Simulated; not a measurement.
# FeCo2: phonon calculation

System: FeCo2 (P-3m1, 3 atoms in the cell).
Method: DFT PBE, scalar-relativistic, plane waves, PAW.

The structure was made by a generator, so it may or may not be a known phase. The run did not end well.

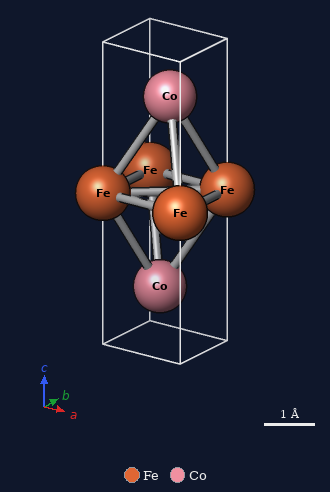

Fig. 1: The structure as given in the input (ball-and-stick view of the cell of the calculation, seen slightly off an axis).

Input
```yaml
crystal:
  lattice:
    - [2.5102033547, 0.0, 0.0]
    - [-1.2551016773, 2.1738998738, 0.0]
    - [0.0, 0.0, 6.1743539719]
  atoms:
    - { symbol: Fe, position: [0.0, 0.0, 0.5], spin: 2.74 }
    - { symbol: Co, position: [0.6666666667, 0.3333333333, 0.8378303448], spin: 1.92 }
    - { symbol: Co, position: [0.3333333333, 0.6666666667, 0.1621696552], spin: 1.92 }
basis:
  ecutwfc: 420
kpoints:
  mp_grid: { grid: [24, 24, 8] }
hamiltonian:
  xc: pbe
scf:
  occupations: { method: gaussian, width: 0.2 }
output:
  eigenvalues: true
  populations: true
magnetization:
  spin_polarized: true
phonons:
  method: dfpt
  eigenvectors: true
```

Run as:
```bash
dft run input.yaml --threads 1 --pin off --max-ram 2560MiB --backend cpu --events-out ev --progress --plain --runs-dir out
```

The program's output
```
Engine: dft, x86_64-unknown-linux-gnu
Pseudopotentials: kind: paw
Pseudopotential: Fe, paw, valence charge 16, recommended cutoff 420 eV (normal), Fe.paw
Pseudopotential: Co, paw, valence charge 17, recommended cutoff 420 eV (normal), Co.paw
Functional definition: PBE
  parameter kappa = 0.804
  parameter beta = 0.06672455060314922
  exchange = pbe_x(kappa = kappa, mu = beta*pi^2/3)
  correlation = pbe_c(beta = beta)
Crystal: 3 atoms, lattice volume = 33.693 Å³
Basis set: ecut = 420 eV, 675 PW (Γ), exchange–correlation on 36×36×90 points (8 copies of the dense FFT grid, shifted against one another)
Bands: 34, of which v1, the nominal top of the filled ones, is band 25 counted from 1 (24 counted from 0)
Symmetry: 12 space group operations
Space group: P-3m1 (ITA 164), of the structure as read, at distance tolerance 3.2e-5 Å
Magnetic group: BNS 164.85 (UNI 1315), of the structure as read, at distance tolerance 3.2e-5 Å
k-points: 449 of 4608
Non-local potential: Fe, projectors of the file, l = 0: 3, l = 1: 2, l = 2: 3, l = 3: 1
Non-local potential: Co, projectors of the file, l = 0: 3, l = 1: 2, l = 2: 3, l = 3: 1
PAW form: soft (Blöchl's): semilocal exchange-correlation on the pseudo side does not see the compensation charge
PAW one-centre angular grid: Fe, 590 points (default); XC on 64 Gauss nodes
PAW one-centre angular grid: Co, 590 points (default); XC on 64 Gauss nodes
Initial density: superposition of atomic densities (chi_scale 0.1, normalization cell)
Starting moments: Σ|m| = 6.58 μB on 3 of 3 sites
Initial wavefunctions: pseudopotential atomic-orbital guess
Functional: x = pbe(κ = 0.804, μ = 0.2195149727645171), c = pbe(β = 0.06672455060314922)
SCF 1 converged in 13 iterations: F = -14732.698400 eV  dr2 = 1.88e-8
  greatest PAW one-centre occupation: 1.002 electrons in one spin orbital (limit 2), on the Fe atom at site 0 (counted from 0), in its partial waves of l = 1
a single point of the input's cell can leave the moments in the input for a lower state (scf.lower_state_search): this run first made a single point of its cell. This run's own SCFs start from the density of the state that the single point found, with the moments in the input. The single point stayed on the moments in the input.
k-points: 1214 of 4608 (irreducible under 2 space group operations, time reversal used)
Initial density: read from a saved state, or passed on in memory by an earlier SCF of this step, an earlier step, the calling program or the single point that the run made first
Stability of the state it starts from, as read at its close in the collinear treatment: not read negative (Ritz values of 1 − χ₀K, real part plus size of imaginary part, from 0.74 to 0.97, by its mixing steps under the symmetry group of the SCF that read it); its run was given moments
Starting moments: Σ|m| = 6.58 μB on 3 of 3 sites; this step starts from the density that it was given
iter 1 solved again at ethr=3.81e-9 eV; its pass at ethr=3.10e-3 eV (dr2=1.91e-6 eV) is discarded
SCF iter   1: F=—  HF=-14732.698400 eV  |F-HF|=—  |Δ(HF+E_count)|=         —  Δρ=1.26e-6 (↑1.26e-6 ↓1.18e-6)  dr2=1.27e-9  dr2_m=4.77e-11  M=5.816 μB ∫|m|=6.216 μB  β_m=0.65  ethr=3.81e-9  ⟨swp⟩=4.0  Hψ=556918  notcnv=0
preconditioner: auto → none  [metal: Δε(μ)=0.002 eV  Ē_g=8.709 eV  σ=0.200 eV  W_gap=0.00  n_scr=2 (ndim 8)  ℏωp=32.6 eV  f_vac=0.000  D(μ)=2.96/eV (n_scr^D=36)]
SCF iter   2: F=—  HF=-14732.698400 eV  |F-HF|=—  |Δ(HF+E_count)|=  1.93e-10  Δρ=2.21e-6 (↑2.21e-6 ↓1.05e-6)  dr2=2.73e-9  dr2_m=1.14e-10  M=5.816 μB ∫|m|=6.216 μB  β_m=0.30  ethr=2.55e-12  ⟨swp⟩=2.4  Hψ=148309  notcnv=0
SCF iter   3: F=—  HF=-14732.698400 eV  |F-HF|=—  |Δ(HF+E_count)|=  4.58e-10  Δρ=5.36e-7 (↑5.36e-7 ↓4.38e-7)  dr2=1.60e-10  dr2_m=3.04e-11  M=5.816 μB ∫|m|=6.216 μB  β_m=0.42  ethr=2.55e-12  ⟨swp⟩=2.0  Hψ=119718  notcnv=0
SCF iter   4: F=—  HF=-14732.698400 eV  |F-HF|=—  |Δ(HF+E_count)|=  7.28e-12  Δρ=2.32e-7 (↑1.74e-7 ↓2.32e-7)  dr2=1.03e-10  dr2_m=2.60e-12  M=5.816 μB ∫|m|=6.216 μB  β_m=0.40  ethr=1.00e-12  ⟨swp⟩=1.0  Hψ=82563  notcnv=0
SCF iter   5: F=—  HF=-14732.698400 eV  |F-HF|=—  |Δ(HF+E_count)|=  3.64e-12  Δρ=8.46e-8 (↑2.30e-8 ↓8.46e-8)  dr2=3.24e-12  dr2_m=4.93e-13  M=5.816 μB ∫|m|=6.216 μB  β_m=0.49  ethr=1.00e-12  ⟨swp⟩=1.0  Hψ=82552  notcnv=0
SCF iter   6: F=—  HF=-14732.698400 eV  |F-HF|=—  |Δ(HF+E_count)|=  3.64e-12  Δρ=4.97e-8 (↑4.10e-8 ↓4.97e-8)  dr2=3.87e-13  dr2_m=4.27e-13  M=5.816 μB ∫|m|=6.216 μB  β_m=0.74  ethr=1.00e-12  ⟨swp⟩=1.0  Hψ=82552  notcnv=0
SCF iter   7: F=—  HF=-14732.698400 eV  |F-HF|=—  |Δ(HF+E_count)|=    0.00e0  Δρ=2.67e-8 (↑2.51e-8 ↓2.67e-8)  dr2=4.06e-13  dr2_m=3.78e-14  M=5.816 μB ∫|m|=6.216 μB  β_m=0.71  ethr=1.00e-12  ⟨swp⟩=1.0  Hψ=82552  notcnv=0
SCF iter   8: F=-14732.698400 eV  HF=-14732.698400 eV  |F-HF|=7.28e-12  |Δ(HF+E_count)|=  1.82e-12  Δρ=6.57e-8 (↑1.12e-8 ↓6.57e-8)  dr2=3.42e-12  dr2_m=2.38e-13  M=5.816 μB ∫|m|=6.216 μB  ethr=1.00e-12  ⟨swp⟩=3.0  Hψ=277463  notcnv=0
SCF 2 converged in 8 iterations: F = -14732.698400 eV  dr2 = 3.42e-12
Step stopped at a memory limit. What follows is not a result of the run: it is the report of the last solve that finished, which converged after 8 SCF iterations.
Magnetization: 5.8163 μB (27.9081 up, 22.0919 down)
Absolute magnetization: 6.2175 μB (∫|ρ↑−ρ↓|, with the PAW one-centre terms)
Spin contamination: 0.0956 ħ² per cell (⟨S²⟩ above its minimum at these occupations)
Per-site moments (μB) at R_I (Å): [(2.4949388247137163, 1.0354588838053858), (1.7468767975145543, 1.0196949230686145), (1.7468767975145547, 1.0196949230686145)]
Free energy (F): -14732.698400 eV
Harris-Foulkes:  -14732.698400 eV  (|F-HF|=7.28e-12)
Internal energy: -14732.639262 eV  (E = F + TS)
E sigma→0 (E₀):  -14732.668831 eV
Entropy (-TS):   -0.059138 eV (-19.713 meV/atom)
Fermi energy:    18.340627 eV
--- Per-component energies (eV) ---
  E_band       = -718.069534
  E_kinetic    = 1256.022986
  E_local      = -7843.854200  (includes V_loc(G=0)·N_el)
  E_nonlocal   = 1128.204584
  E_hartree    = 3289.865536
  E_xc         = -435.298339
  E_vxc        = -561.355545  (∫ρ·V_xc dr)
  E_paw        = -4397.302573  (= ΣΔE_a)
  E_vpaw       = -1276.819290  (= ΣTr[D̂ρ^β])
  E_aug_tail   = 0.000808  (compensation charges beyond the density's cutoff)
  E_ewald      = -7730.278063
  E_smearing   = -0.059138  (= −TS)
  E_closure    = -0.000000  (closes the sum)
  Σ components = -14732.698400   (vs F -14732.698400, Δ=0.00e0)
--- Band table (eV; the first three rows and the last of 2428) ---
  k-point 0 ↑: bands = ["-77.8139", "-77.7845", "-69.9096", "-41.0965", "-40.9637", "-40.9637", "-40.9386", "-40.9386", "-40.9318", "-35.9991", "-35.7422", "-35.7422", "9.4420", "12.6616", "12.6812", "15.6253", "15.6253", "15.6860", "15.6860", "15.7284", "15.7287", "15.9057", "15.9057", "15.9277", "16.7202", "16.7202", "17.1947", "17.1947", "17.3649", "17.3649", "28.8178", "28.9146", "39.9061", "40.2643"]
  k-point 1 ↑: bands = ["-77.8138", "-77.7846", "-69.9096", "-41.0967", "-40.9637", "-40.9637", "-40.9386", "-40.9386", "-40.9315", "-35.9992", "-35.7422", "-35.7422", "9.5093", "12.1956", "12.9797", "15.5056", "15.6030", "15.6030", "15.7069", "15.7069", "15.7091", "15.9288", "15.9288", "16.3854", "16.7082", "16.7082", "17.0914", "17.0914", "17.4594", "17.4594", "27.2188", "30.6563", "39.7120", "40.4093"]
  k-point 2 ↑: bands = ["-77.8138", "-77.7846", "-69.9096", "-41.0974", "-40.9637", "-40.9637", "-40.9386", "-40.9386", "-40.9308", "-35.9992", "-35.7422", "-35.7422", "9.7091", "11.6184", "13.1374", "15.4003", "15.5664", "15.5664", "15.6539", "15.7483", "15.7483", "15.9803", "15.9803", "16.6724", "16.6724", "16.9529", "16.9529", "17.0737", "17.5791", "17.5791", "25.7946", "32.5407", "39.4726", "39.8261"]
  k-point 1213 ↓: bands = ["-75.6386", "-75.6283", "-66.9387", "-39.0646", "-39.0517", "-38.9845", "-38.9386", "-38.9237", "-38.8840", "-33.2027", "-33.0641", "-33.0446", "14.7012", "14.9174", "15.5369", "16.0404", "16.1389", "16.4953", "16.5770", "16.9621", "17.2844", "18.4360", "18.4539", "18.9922", "19.6656", "19.8524", "20.0365", "20.9792", "21.7405", "26.7846", "26.7984", "28.4534", "28.5098", "29.2078"]
End of that report.
Error: memory limit exceeded: the `dfpt response` phase needs 2.95 GiB against the run's memory maximum of 2.50 GiB; largest carriers: scf state 0.81 GiB, retained responses 0.67 GiB, fixed right-hand sides 0.64 GiB, frozen projections 0.36 GiB, unmodelled-tail allowance 0.28 GiB; wavefunction blocks cannot be spilled: a `phonons` calculation is not among those that spill (`scf`, `evaluate`, and `md` and `relax` at a fixed cell)
with nothing else changed it takes a maximum of at least 2.96 GiB, with nothing to spare, and 3.25 GiB leaves up to a tenth: --max-ram 3.25GiB where that set the maximum, else more of the term that did, and with no share typed, where 3.25 GiB is over 0.88 of the host's memory or its container's limit, a share of 0.88 or more that holds the maximum too (--max-ram-frac F), where one does; The budget is ten elevenths of this run's memory maximum, which was set by `override`, `--max-ram`. Only more of that lifts it, as far as the next of its terms, where there is one: `probe`, the memory found free on the host or within its container's limit (plus what this process already holds); `hard-limit-fraction`, `--max-ram-frac`'s share of the host's memory or its container's limit, at most the whole. Or run on fewer --threads (every phase holds memory for each worker), or reduce the deck (k-points, bands, cutoff, basis.xc_grid; a resume cannot: its deck is fixed); --dry-run prints the memory plan (there is none under scf.eigensolver.kind: dense, nor of a phonons: deck that is refused for the q-mesh of its integrals; under relax.cell it leaves out what runs after the relaxation; the manual's page Python interface lists what else it leaves out, under The engine at run.memory_plan())
```

Outcome

```tsv
quantity	value
outcome	ended with an error
space group (tolerance 0.01 Å)	P-3m1 (164)
hardware	1 thread of Intel Xeon (Granite Rapids), 128 GiB of memory available, shared host
wall time	2.2 min
peak memory	2 GiB
```

What went wrong

The run ended with an error: “memory limit exceeded: the `dfpt response` phase needs 2.95 GiB against the run's memory maximum of 2.50 GiB; largest carriers: scf state 0.81 GiB, retained responses 0.67 GiB, fixed right-hand sides 0.64 GiB, frozen projections 0.36 GiB, unmodelled-tail allowance 0.28 GiB …” Results for this metal are sensitive to the k-point mesh.
